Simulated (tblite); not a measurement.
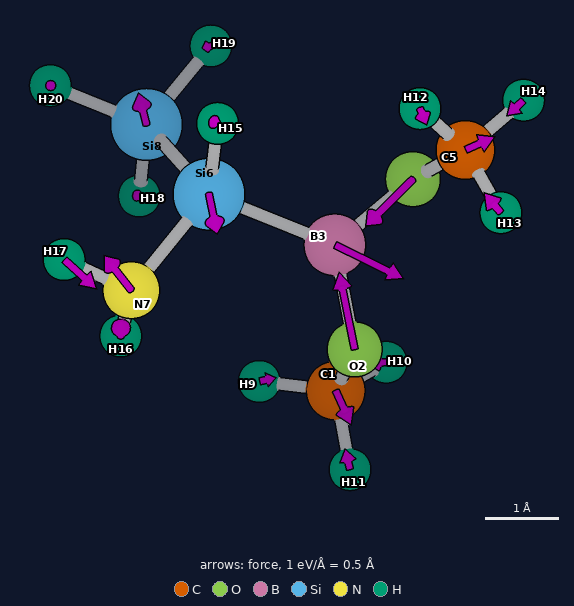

Starting geometry of C2H12BNO2Si2 with the computed forces as purple arrows. Style: ball-and-stick. Shown at a tilt.

Theory: GFN2-xTB geometry optimisation, gas phase in tblite 0.8.0. 

> Is this structure relaxed? If not, where do the atoms go?

It isn't relaxed: the largest force vector, on O atoms, is 2.31 eV/Å. The final displacements have little in common with the starting forces (cosine between the two patterns 0.20). After 210 geometry steps the energy has fallen by 190.8 kJ/mol. The largest move after the best rigid fit is that of an H atom, 1.66 Å. Largest moves by element: H 1.66 Å, O 1.02 Å, Si 0.71 Å, C 0.68 Å, B 0.44 Å, N 0.30 Å. Among the contacts that change: B–O 1.478 → 1.354 Å, Si–Si 2.237 → 2.331 Å, N–Si 1.791 → 1.734 Å, H–N 1.047 → 1.007 Å. Bond angles that change, for instance: B–O–C 107.7° → 124.9°, C–O–B 108.6° → 123.8°, Si–N–H 107.2° → 120.3°. Among other motions, groups turn about B–O by about 90°, C–O by about 90°, B–O by about 90°. The run took 1.5 s on 1 thread of Arm Neoverse V2, on a shared host.
